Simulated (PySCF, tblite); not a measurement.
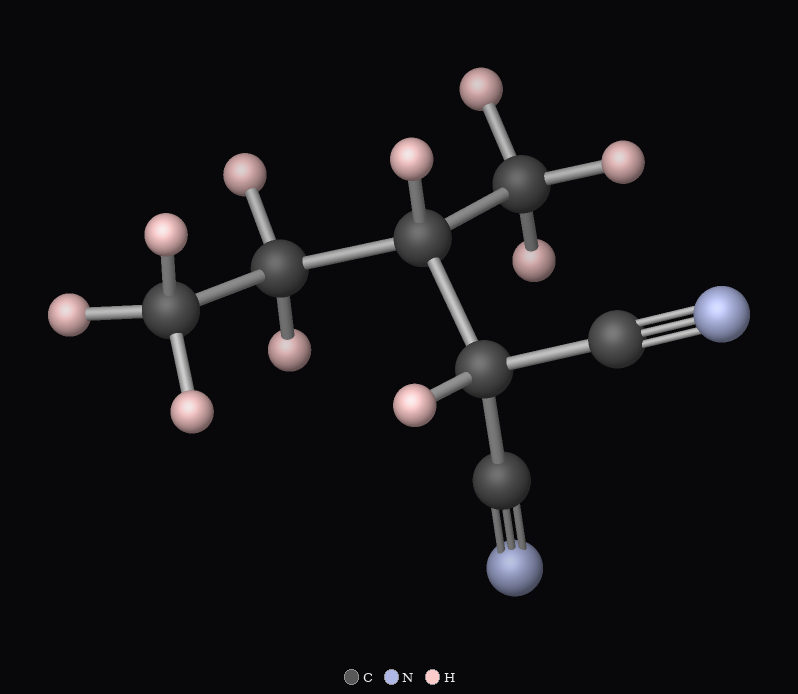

Computed geometry: GFN2-xTB optimisation. A GFN2-xTB frequency run at this geometry shows a minimum.

Identify the structure.

The molecule is C₇H₁₀N₂. SMILES: `CC[C@H](C)C(C#N)C#N`. It has no ring. Among its groups: nitrile. The point group is C1. Coordination: 5 C tetrahedral; 2 C linear.

More results for the same structure follow; atom numbers are the same in all pictures, views and colours differ.

### Geometry

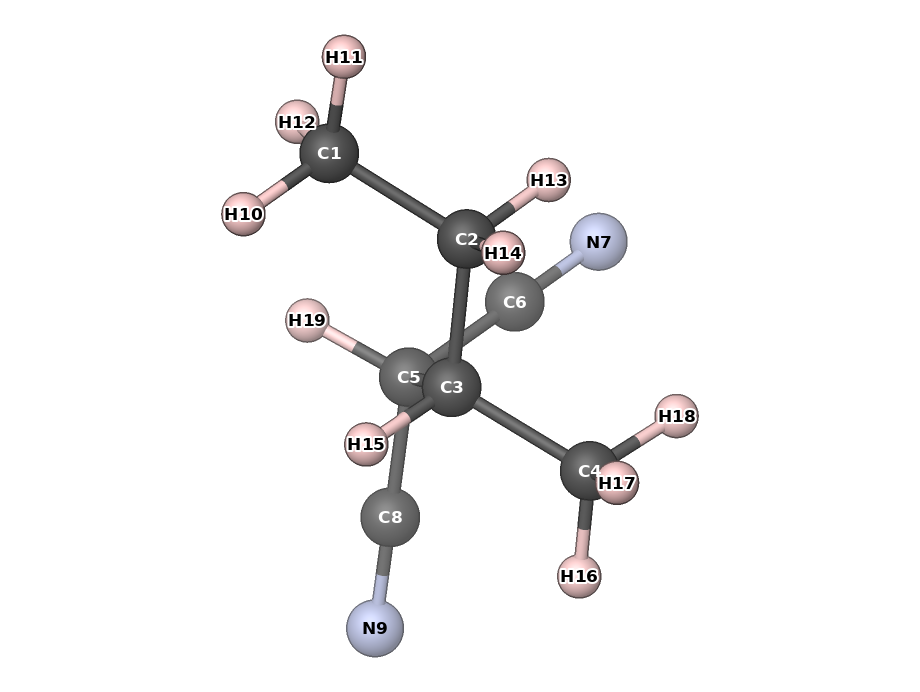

C5 lies behind C3. The molecule seen a little off the C3–C5 bond, C3 in front. Atoms fade into the background with distance from the viewer. A GFN2-xTB frequency run at this geometry shows a minimum.

What is the torsion angle C2–C3–C5–C6? The sign is positive where the front bond must turn clockwise to cover the back bond.

Answer. 61°, synclinal (gauche). The bonds about C3–C5 are staggered.

### Charges

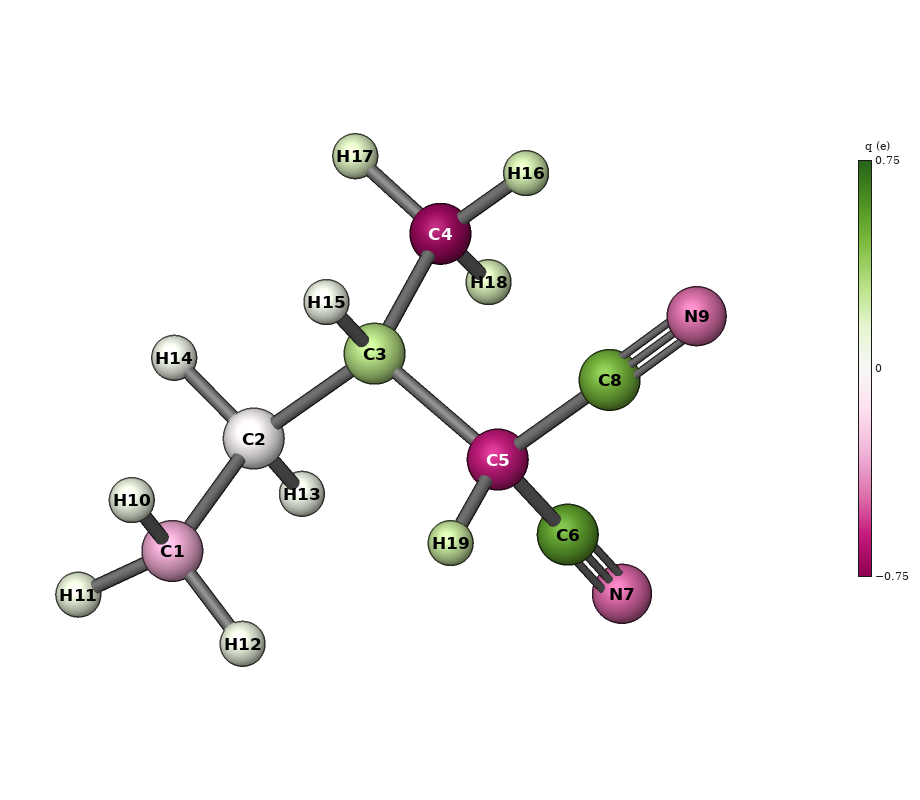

Atoms are coloured by their ESP-fitted charges. A GFN2-xTB frequency run at this geometry shows a minimum. Level of theory: PBE0/pcSseg-1, gas phase (PySCF 2.14.0).

List the ESP-fitted charges.

| atom | value (e) |
| --- | --- |
| C1 | −0.33 |
| C2 | −0.02 |
| C3 | 0.31 |
| C4 | −0.71 |
| C5 | −0.61 |
| C6 | 0.54 |
| N7 | −0.48 |
| C8 | 0.48 |
| N9 | −0.46 |
| H10 | 0.08 |
| H11 | 0.11 |
| H12 | 0.09 |
| H13 | 0.05 |
| H14 | 0.05 |
| H15 | 0.06 |
| H16 | 0.21 |
| H17 | 0.18 |
| H18 | 0.19 |
| H19 | 0.25 |

### Quadrupole coupling

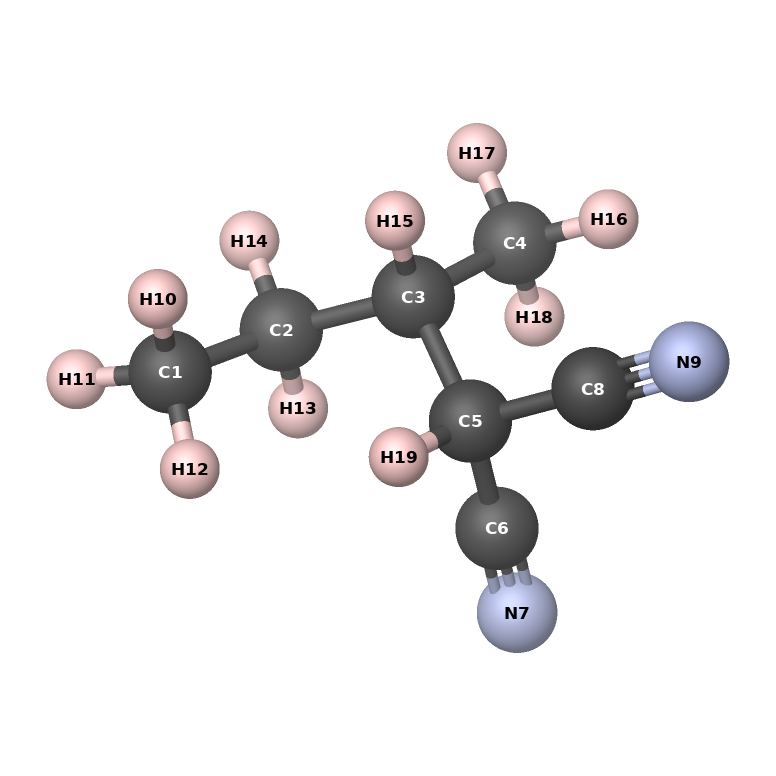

A GFN2-xTB frequency run at this geometry shows a minimum. Electric field gradients from the ground-state density, PBE0/pcSseg-1 (PySCF 2.14.0), non-relativistic apart from any core potentials.

Give the largest field-gradient component, the quadrupole coupling constant and the asymmetry for 14N at N7 (Q = 20.44 mb), 14N at N9 (Q = 20.44 mb).

```csv
atom,V_zz (a.u.),e²qQ/h (MHz),η
N7,−0.995,−4.78,0.03
N9,−0.988,−4.75,0.05
```

### NMR shielding

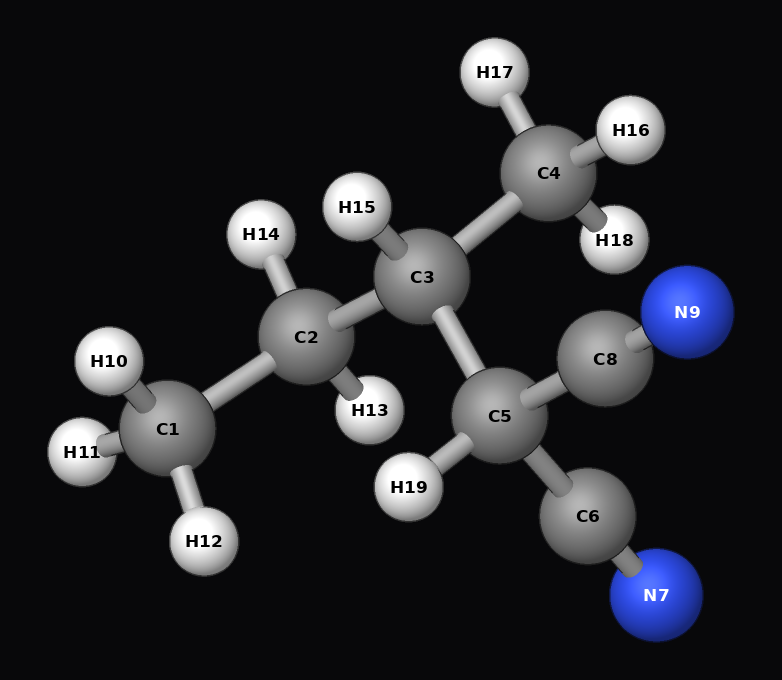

A GFN2-xTB frequency run at this geometry shows a minimum. Level of theory: GIAO PBE0/pcSseg-1 NMR shielding, non-relativistic, gas phase (PySCF 2.14.0). Principal shieldings σ11 ≤ σ22 ≤ σ33, span Ω = σ33 − σ11, skew κ = 3(σiso − σ22)/Ω.

Give the shielding tensors of the C atoms.

| atom | σ11 | σ22 | σ33 | σiso | Ω | κ |
| --- | --- | --- | --- | --- | --- | --- |
| C1 | 159.8 | 171.8 | 188.0 | 173.2 | 28.2 | 0.15 |
| C2 | 141.7 | 152.9 | 174.4 | 156.3 | 32.8 | 0.32 |
| C3 | 134.0 | 143.7 | 155.3 | 144.3 | 21.3 | 0.09 |
| C4 | 150.8 | 160.9 | 187.7 | 166.5 | 36.9 | 0.46 |
| C5 | 146.1 | 170.0 | 174.0 | 163.4 | 27.9 | −0.71 |
| C6 | −43.5 | −39.4 | 292.3 | 69.8 | 335.8 | 0.98 |
| C8 | −49.7 | −42.3 | 293.9 | 67.3 | 343.5 | 0.96 |

Shieldings and span in ppm.

Wall-clock, with 19 atoms in the input: PBE0/pcSseg-1 NMR shielding in PySCF, 34 s, on one thread of Arm Neoverse V1. The hosts were shared with other jobs.
